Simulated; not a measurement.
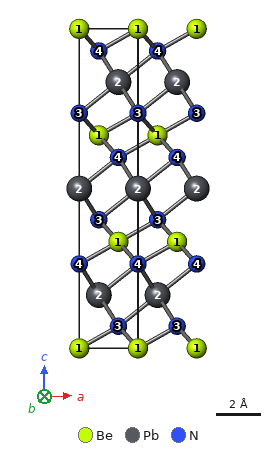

Starting structure of crystalline BePbN2 (built on the LiGaO2-166 type type). A ball-and-stick model of the conventional cell (3 times the calculation's cell), repeated 2 × 1 × 1 with one cell outlined, seen along the b axis. Lengths and directions refer to the drawn axes.

These are results of DFT, r2SCAN+rVV10, plane waves, PAW, not measurements.

The input:
```yaml
crystal:
  lattice:
    - [1.5747434858, 0.9091785754, 4.9490165292]
    - [-1.5747434858, 0.9091785754, 4.9490165292]
    - [0.0, -1.8183571508, 4.9490165292]
  atoms:
    - { symbol: Be, position: [0.0, 0.0, 0.0] }
    - { symbol: Pb, position: [0.5, 0.5, 0.5] }
    - { symbol: "N", position: [0.7358572283, 0.7358572283, 0.7358572283] }
    - { symbol: "N", position: [0.2641427717, 0.2641427717, 0.2641427717] }
kpoints:
  mp_grid: { grid: [8, 8, 8] }
hamiltonian:
  xc: r2scan
  dispersion: rvv10
scf:
  occupations: { method: fermi_dirac, width: 0.03 }
relax:
  f_tol: 0.01
  cell: {}
  max_steps: 120
output:
  write_density: true
  write_potential: true
  elf: true
  volumetric_format: npy
```

Launched with:
```bash
dft run input.yaml --threads 2 --pin off --max-ram 2211MiB --backend cpu --events-out ev --progress --plain --runs-dir out
```

Question: What does the optimiser find from here?

Answer: The largest moves relative to the cell, 0.026 Å, are those of N3 and N4. N3 goes along +c. Be and Pb stay in place. The volume changes by +0.2 %, with a = b unchanged at 3.149 Å, c 14.847 → 14.878 Å (+0.2 %). Some distances before and after: Pb2–N3 2.324 → 2.309 Å, Be1–N3 2.088 → 2.102 Å. The space group stays R-3m (No. 166). Over 3 accepted moves (4 points after the start) the energy falls by 2.0 meV per atom. Largest force component: 0.31 eV/Å at the start, 0.002 eV/Å at the end. The pressure goes from −0.33 to −0.02 GPa. At 1 point the geometry stayed and the basis and grid were re-selected for the new cell (energy shift of less than 0.05 meV per atom at most each time).

Final geometry:

```xyz
4
Lattice="1.5743 0.9089 4.9593 -1.5743 0.9089 4.9593 0.0000 -1.8178 4.9593" Properties=species:S:1:pos:R:3 pbc="T T T"
Be    0.0000    1.8178    9.9185
Pb    0.0000    0.0000    7.4389
N     0.0000    0.0000   10.9739
N     0.0000    0.0000    3.9039
```

The r2SCAN+rVV10 relaxation behind this (4 atoms in its input) took 73 s on 2 threads of Intel Xeon at 2.5 GHz (Skylake/Cascade Lake), with a peak memory of 0.58 GiB. The host was shared, so the time is rough. The program was a development build.
